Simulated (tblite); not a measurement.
# Geometry relaxation, with input and output: C8H11ClSi (part 1 of 3)

C8H11ClSi, computed with GFN2-xTB geometry optimisation, gas phase (tblite 0.8.0).

It belongs to a series of runs on one base structure; here: constitutional isomer.

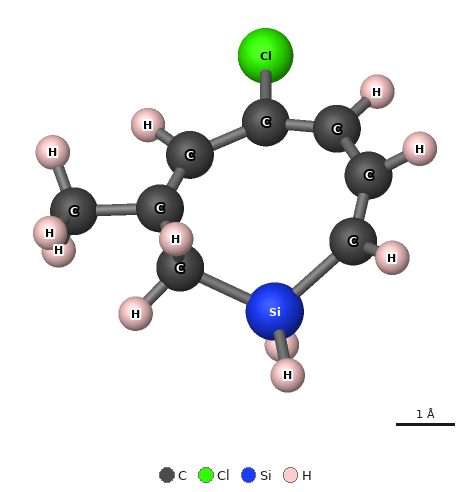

*The input geometry (ball-and-stick view, seen at a tilt).*

Bond lengths as drawn: C–C 1.31 to 1.52 Å, C–Cl 1.77 Å, C–H 1.08 to 1.13 Å, C–Si 1.83 to 1.86 Å and H–Si 1.47 to 1.48 Å.

## Results in brief

| quantity | value |
| --- | --- |
| outcome | converged |
| total energy | −787.8114 eV |
| hardware | 1 CPU thread, shared host |
| wall time | 3.9 s |
| peak memory | 0.18 GiB |

## Input
```
{"job": {"kind": "relax", "xc": "GFN2-xTB", "basis": "xTB"}, "charge": 0, "multiplicity": 1}
C      2.760600     0.091200     0.080900
C      1.242200     0.044600    -0.025100
C      0.776000     1.261800     0.097900
C     -0.527500     1.912000     0.080200
Cl    -0.420800     3.625400     0.490500
C     -1.804800     1.606600    -0.124700
C     -2.439500     0.348600    -0.477900
C     -2.208300    -0.943100    -0.317800
Si    -0.796000    -1.820800     0.515100
C      0.817800    -1.346000    -0.193700
H      3.114600    -0.014500     1.104200
H      3.090500    -0.788900    -0.520900
H      3.124400     1.007800    -0.413600
H      1.551700     2.002100     0.222800
H     -2.469600     2.466200    -0.008200
H     -3.378800     0.521600    -1.009100
H     -2.957500    -1.604900    -0.740800
H     -0.781000    -1.511800     1.967300
H     -1.088100    -3.254000     0.422300
H      0.784300    -1.519900    -1.304900
H      1.600900    -2.067000     0.155000
```

The first line tells a small driver script what to run in tblite; the rest is the geometry in Å.

Command:
```bash
OMP_NUM_THREADS=1 python <driver script> task.json out
```

## What the program printed
```
step      E/eV     max force
  0    -786.78010    2.778
  1    -787.03511    1.323
  2    -787.12207    0.761
  3    -787.18927    0.635
  4    -787.25999    0.625
  5    -787.29243    0.393
  6    -787.31354    0.308
  7    -787.32725    0.335
  8    -787.34195    0.322
  9    -787.35493    0.281
 10    -787.36389    0.233
 11    -787.37075    0.203
 12    -787.37767    0.212
 13    -787.38398    0.174
 14    -787.38869    0.159
 15    -787.39247    0.145
 16    -787.39653    0.162
 17    -787.40107    0.160
 18    -787.40543    0.182
 19    -787.40978    0.210
 20    -787.41495    0.211
 21    -787.42095    0.259
 22    -787.42670    0.202
 23    -787.43172    0.178
 24    -787.43656    0.217
 25    -787.44195    0.204
 26    -787.44771    0.227
 27    -787.45234    0.141
 28    -787.45595    0.132
 29    -787.46034    0.155
 30    -787.46661    0.253
 31    -787.47414    0.289
 32    -787.48096    0.207
 33    -787.48642    0.145
 34    -787.49138    0.157
 35    -787.49707    0.227
 36    -787.50430    0.225
 37    -787.51176    0.179
 38    -787.51750    0.182
 39    -787.52117    0.164
 40    -787.52501    0.138
 41    -787.52855    0.077
 42    -787.53069    0.087
 43    -787.53232    0.088
 44    -787.53336    0.074
 45    -787.53450    0.062
 46    -787.53577    0.073
 47    -787.53690    0.072
 48    -787.53775    0.062
 49    -787.53846    0.060
 50    -787.53916    0.052
 51    -787.53989    0.069
 52    -787.54060    0.072
 53    -787.54134    0.070
 54    -787.54230    0.080
 55    -787.54374    0.102
 56    -787.54562    0.111
 57    -787.54761    0.101
 58    -787.54974    0.100
 59    -787.55207    0.152
 60    -787.55470    0.178
 61    -787.55826    0.175
 62    -787.56267    0.184
 63    -787.56752    0.192
 64    -787.57021    0.202
 65    -787.56529    0.389
 66    -787.57479    0.111
 67    -787.57657    0.113
 68    -787.57925    0.396
 69    -787.58466    0.089
 70    -787.58697    0.101
 71    -787.59209    0.283
 72    -787.59477    0.136
 73    -787.59783    0.108
 74    -787.60388    0.140
 75    -787.60822    0.167
 76    -787.61373    0.186
 77    -787.61887    0.318
 78    -787.62106    0.357
 79    -787.62929    0.202
 80    -787.63379    0.170
 81    -787.63852    0.153
 82    -787.64324    0.127
 83    -787.64859    0.163
 84    -787.65281    0.246
 85    -787.65048    0.385
 86    -787.65910    0.128
 87    -787.66167    0.100
 88    -787.66787    0.273
 89    -787.67252    0.145
 90    -787.67629    0.103
 91    -787.68397    0.136
 92    -787.68803    0.216
 93    -787.69129    0.169
 94    -787.69525    0.128
 95    -787.70312    0.141
 96    -787.70657    0.162
 97    -787.71103    0.146
 98    -787.71421    0.178
 99    -787.71696    0.118
100    -787.71946    0.123
101    -787.72369    0.123
102    -787.72681    0.143
103    -787.72938    0.098
104    -787.73135    0.134
105    -787.73360    0.092
106    -787.73641    0.143
107    -787.73860    0.185
108    -787.74092    0.156
109    -787.74427    0.132
110    -787.74716    0.110
111    -787.74984    0.105
112    -787.75222    0.098
113    -787.75388    0.124
114    -787.75623    0.183
115    -787.75851    0.157
116    -787.76135    0.084
117    -787.76299    0.082
118    -787.76395    0.076
119    -787.76599    0.076
120    -787.76733    0.071
121    -787.76896    0.114
122    -787.77075    0.104
123    -787.77259    0.090
124    -787.77475    0.115
125    -787.77663    0.099
126    -787.77840    0.101
127    -787.78014    0.152
128    -787.78290    0.125
129    -787.78630    0.128
130    -787.78854    0.107
131    -787.79090    0.092
132    -787.79237    0.087
133    -787.79338    0.120
134    -787.79443    0.083
135    -787.79548    0.067
136    -787.79643    0.083
137    -787.79684    0.077
138    -787.79770    0.059
139    -787.79859    0.047
140    -787.79937    0.055
141    -787.79995    0.041
142    -787.80049    0.044
143    -787.80115    0.048
144    -787.80184    0.046
145    -787.80245    0.060
146    -787.80301    0.055
147    -787.80356    0.044
148    -787.80415    0.054
149    -787.80469    0.057
150    -787.80525    0.055
151    -787.80570    0.053
152    -787.80601    0.037
153    -787.80624    0.023
154    -787.80642    0.028
155    -787.80658    0.025
156    -787.80672    0.030
157    -787.80691    0.037
158    -787.80718    0.048
159    -787.80756    0.041
160    -787.80793    0.035
161    -787.80818    0.041
162    -787.80840    0.042
163    -787.80862    0.039
164    -787.80884    0.034
165    -787.80903    0.035
166    -787.80919    0.025
167    -787.80933    0.033
168    -787.80945    0.036
169    -787.80956    0.027
170    -787.80967    0.024
171    -787.80980    0.022
172    -787.80991    0.022
173    -787.81001    0.026
174    -787.81010    0.022
175    -787.81020    0.023
176    -787.81031    0.021
177    -787.81040    0.024
178    -787.81048    0.024
179    -787.81053    0.015
180    -787.81058    0.011
181    -787.81062    0.014
182    -787.81066    0.020
183    -787.81072    0.027
184    -787.81081    0.034
185    -787.81090    0.033
186    -787.81099    0.029
187    -787.81110    0.028
188    -787.81121    0.028
189    -787.81130    0.019
190    -787.81137    0.011
191    -787.81141    0.010
192    -787.81143    0.009
```

## Trajectory as extended XYZ (Å, eV, eV/Å), 23 of the 193 frames kept, from step=0 to step=192
```
21
Properties=species:S:1:pos:R:3:forces:R:3 step=0 energy=-786.78010
C     2.7606    0.0912    0.0809    0.2550  -0.9270  -1.3570
C     1.2422    0.0446   -0.0251    2.3380  -0.7300   0.6370
C     0.7760    1.2618    0.0979   -2.0520   1.8700  -0.1060
C    -0.5275    1.9120    0.0802    0.8130   0.2060   0.4840
Cl   -0.4208    3.6254    0.4905    0.6540   0.1480   0.0580
C    -1.8048    1.6066   -0.1247   -0.7800  -1.1240  -0.0140
C    -2.4395    0.3486   -0.4779   -0.9590   1.2120  -0.6550
C    -2.2083   -0.9431   -0.3178    0.5050  -0.7770   0.1130
Si   -0.7960   -1.8208    0.5151   -1.6960  -0.3390   1.5400
C     0.8178   -1.3460   -0.1937    0.8400  -0.7440  -1.8110
H     3.1146   -0.0145    1.1042    0.0100   0.1350  -0.1460
H     3.0905   -0.7889   -0.5209    0.4680   0.7350   0.5300
H     3.1244    1.0078   -0.4136    0.2210  -0.5320   0.5320
H     1.5517    2.0021    0.2228   -0.1270   0.2810   0.0720
H    -2.4696    2.4662   -0.0082   -0.1740  -0.5670  -0.2760
H    -3.3788    0.5216   -1.0091   -0.0230   0.4200   0.0900
H    -2.9575   -1.6049   -0.7408    0.0370   0.0370   0.0390
H    -0.7810   -1.5118    1.9673    0.0480   0.0060  -0.2010
H    -1.0881   -3.2540    0.4223    0.1420  -0.1170  -0.1310
H     0.7843   -1.5199   -1.3049   -0.0430   0.0560   0.6760
H     1.6009   -2.0670    0.1550   -0.4750   0.7510  -0.0730
21
Properties=species:S:1:pos:R:3:forces:R:3 step=9 energy=-787.35493
C     2.8295    0.0583    0.0359    0.1660   0.0500   0.0400
C     1.3221    0.0547   -0.0473    0.1460   0.0880   0.2230
C     0.7545    1.2660    0.1076    0.0860  -0.0480  -0.1540
C    -0.5469    1.8735    0.1385   -0.1640   0.0230  -0.0310
Cl   -0.3448    3.5926    0.5041   -0.1040   0.0230   0.0830
C    -1.8352    1.5543   -0.1083    0.0070  -0.1240   0.0190
C    -2.5068    0.3530   -0.5183   -0.0780  -0.0700  -0.0130
C    -2.2470   -0.9479   -0.3275   -0.0370  -0.0540   0.0080
Si   -0.8624   -1.7974    0.5935   -0.0960   0.1300   0.1060
C     0.7820   -1.3186   -0.2352    0.0180   0.1010   0.0510
H     3.1562   -0.0231    1.0783   -0.0800  -0.0140  -0.1180
H     3.2598   -0.7771   -0.5115   -0.0040  -0.0030  -0.0190
H     3.2424    0.9805   -0.3701    0.0320  -0.0320   0.0540
H     1.4949    2.0519    0.2267    0.0520  -0.0690   0.0320
H    -2.5364    2.3852   -0.0595    0.1770  -0.0180   0.0220
H    -3.4315    0.5996   -1.0340   -0.0300  -0.0620  -0.0630
H    -2.9694   -1.6334   -0.7604   -0.0050   0.0560   0.0140
H    -0.7771   -1.4889    2.0292   -0.0350   0.0290  -0.1000
H    -1.0586   -3.2525    0.4170    0.0520   0.1240   0.0400
H     0.7241   -1.5105   -1.3031   -0.1460  -0.0250  -0.1870
H     1.5414   -2.0035    0.1437    0.0420  -0.1060  -0.0060
21
Properties=species:S:1:pos:R:3:forces:R:3 step=17 energy=-787.40107
C     2.8699    0.0555    0.0390    0.0570   0.0100   0.0370
C     1.3616    0.0589   -0.0490    0.0610   0.0730   0.0900
C     0.7805    1.2660    0.0857    0.0270  -0.0070   0.0210
C    -0.5412    1.8343    0.1300   -0.0950   0.0100   0.0120
Cl   -0.3994    3.5529    0.5562    0.0550  -0.0520   0.0470
C    -1.8297    1.5078   -0.1133   -0.0410   0.0140  -0.1070
C    -2.5426    0.3351   -0.5401    0.0850  -0.0710  -0.0380
C    -2.2871   -0.9620   -0.3287    0.0290  -0.0400  -0.0150
Si   -0.8698   -1.7329    0.6136   -0.1070  -0.0050   0.0730
C     0.7777   -1.2944   -0.2397   -0.0190   0.0810   0.0120
H     3.1828   -0.0471    1.0819   -0.0420  -0.0620  -0.0680
H     3.2965   -0.7716   -0.5246   -0.0220  -0.0060   0.0150
H     3.3032    0.9818   -0.3384   -0.0760  -0.0420   0.0290
H     1.5093    2.0573    0.2296    0.0100   0.0120  -0.0350
H    -2.4975    2.3607   -0.0494   -0.0650  -0.0150   0.0220
H    -3.4593    0.5817   -1.0754    0.0950   0.0420   0.0500
H    -2.9993   -1.6558   -0.7637    0.0370  -0.0070   0.0690
H    -0.8021   -1.4293    2.0472   -0.0190   0.1010  -0.0660
H    -1.0222   -3.1876    0.4464    0.0020  -0.0350   0.0510
H     0.6448   -1.4693   -1.3053   -0.0230   0.0160  -0.1580
H     1.5150   -2.0250    0.0975    0.0500  -0.0160  -0.0410
21
Properties=species:S:1:pos:R:3:forces:R:3 step=26 energy=-787.44771
C     2.8903    0.0284    0.0635    0.0200  -0.0100   0.0080
C     1.3860    0.0651   -0.0339    0.0290   0.0820  -0.0900
C     0.8070    1.2736    0.0707    0.0110   0.0280   0.0380
C    -0.5313    1.8043    0.1275   -0.1000  -0.0080   0.0630
Cl   -0.4337    3.4775    0.7094    0.0050   0.0140  -0.0170
C    -1.8045    1.4618   -0.1615   -0.0730  -0.0150  -0.0040
C    -2.5131    0.2899   -0.6080    0.0000  -0.0340   0.0210
C    -2.2896   -1.0014   -0.3378    0.0030   0.0030  -0.0010
Si   -0.8545   -1.6811    0.6436   -0.2060  -0.0130   0.0950
C     0.7546   -1.2525   -0.2848   -0.0140   0.0280   0.0220
H     3.2051   -0.1604    1.0940   -0.0830   0.0430  -0.0690
H     3.2999   -0.7722   -0.5492   -0.0060   0.0190  -0.0400
H     3.3278    0.9728   -0.2616   -0.0050  -0.0920   0.0980
H     1.5205    2.0797    0.2013    0.0340   0.0050   0.0350
H    -2.5091    2.2802   -0.0429    0.0440   0.0550  -0.0100
H    -3.4256    0.5555   -1.1387    0.0600  -0.0460  -0.0310
H    -3.0224   -1.7142   -0.7029    0.0910   0.0740  -0.0370
H    -0.8562   -1.1925    2.0245    0.0920   0.0020  -0.0190
H    -0.9766   -3.1456    0.5933    0.0190  -0.0290   0.1010
H     0.5327   -1.3242   -1.3482    0.0010  -0.0260  -0.1180
H     1.4837   -2.0278   -0.0587    0.0800  -0.0800  -0.0450
21
Properties=species:S:1:pos:R:3:forces:R:3 step=35 energy=-787.49707
C     2.8747   -0.0046    0.0610   -0.0020  -0.0280   0.0570
C     1.3772    0.0696   -0.0741   -0.0140   0.0620  -0.0670
C     0.8072    1.2759    0.0912   -0.0430   0.0240   0.0010
C    -0.5396    1.7847    0.1713   -0.1020   0.0140  -0.0420
Cl   -0.4779    3.4282    0.8302    0.0530   0.0390  -0.0260
C    -1.8019    1.4419   -0.1671   -0.0490  -0.0820  -0.0360
C    -2.4732    0.2558   -0.6440    0.0200  -0.0380  -0.0160
C    -2.2722   -1.0304   -0.3227    0.0770   0.0260  -0.0520
Si   -0.8289   -1.6467    0.6996   -0.2040   0.0880   0.0470
C     0.7133   -1.2263   -0.3668   -0.0040   0.0230   0.0330
H     3.1152   -0.2924    1.0864    0.0490  -0.0580  -0.0220
H     3.2906   -0.7562   -0.6068    0.0140   0.0180  -0.0030
H     3.3668    0.9481   -0.1357   -0.1280  -0.0520   0.0040
H     1.5195    2.0821    0.2346   -0.0090  -0.0340   0.0930
H    -2.5084    2.2646   -0.0640    0.0120  -0.1140  -0.0060
H    -3.3394    0.4891   -1.2613    0.0430   0.0650   0.0610
H    -2.9785   -1.7450   -0.7395    0.1790   0.0510   0.0680
H    -0.7842   -0.9653    1.9986    0.0940  -0.0530  -0.0360
H    -0.9249   -3.1077    0.8814    0.0320   0.1270  -0.0180
H     0.4088   -1.2264   -1.4121   -0.0860   0.0100  -0.0610
H     1.4469   -2.0219   -0.2606    0.0660  -0.0860   0.0200
21
Properties=species:S:1:pos:R:3:forces:R:3 step=44 energy=-787.53336
C     2.8400   -0.0429    0.0677    0.0260   0.0140   0.0120
C     1.3514    0.0623   -0.1061    0.0120   0.0270   0.0090
C     0.7931    1.2688    0.1088   -0.0290  -0.0220   0.0640
C    -0.5507    1.7843    0.1801   -0.0330   0.0030  -0.0410
Cl   -0.4999    3.4161    0.8633    0.0290   0.0270  -0.0330
C    -1.8041    1.4316   -0.1768   -0.0210  -0.0160  -0.0220
C    -2.4359    0.2407   -0.6834   -0.0220  -0.0230   0.0230
C    -2.2218   -1.0332   -0.3308    0.0030   0.0030   0.0390
Si   -0.8000   -1.5815    0.7481   -0.0410  -0.0090   0.0250
C     0.6767   -1.2165   -0.4314   -0.0110   0.0380   0.0230
H     3.0618   -0.4211    1.0672    0.0040  -0.0330  -0.0120
H     3.2747   -0.7331   -0.6528   -0.0090   0.0180  -0.0180
H     3.3222    0.9254   -0.0388    0.0310  -0.0020   0.0170
H     1.5077    2.0540    0.3351   -0.0090  -0.0410  -0.0030
H    -2.5338    2.2304   -0.0736    0.0290   0.0060   0.0070
H    -3.2788    0.4715   -1.3306    0.0110  -0.0440  -0.0080
H    -2.8669   -1.7854   -0.7704    0.0340   0.0290   0.0240
H    -0.6548   -0.8364    2.0002    0.0010   0.0240  -0.0210
H    -0.8812   -3.0133    1.0610   -0.0040  -0.0150  -0.0540
H     0.2838   -1.1811   -1.4467    0.0260   0.0120  -0.0040
H     1.4076   -2.0238   -0.3905   -0.0270   0.0050  -0.0280
```

Hardware used: one thread of Arm Neoverse N1. The machine was shared with other jobs.
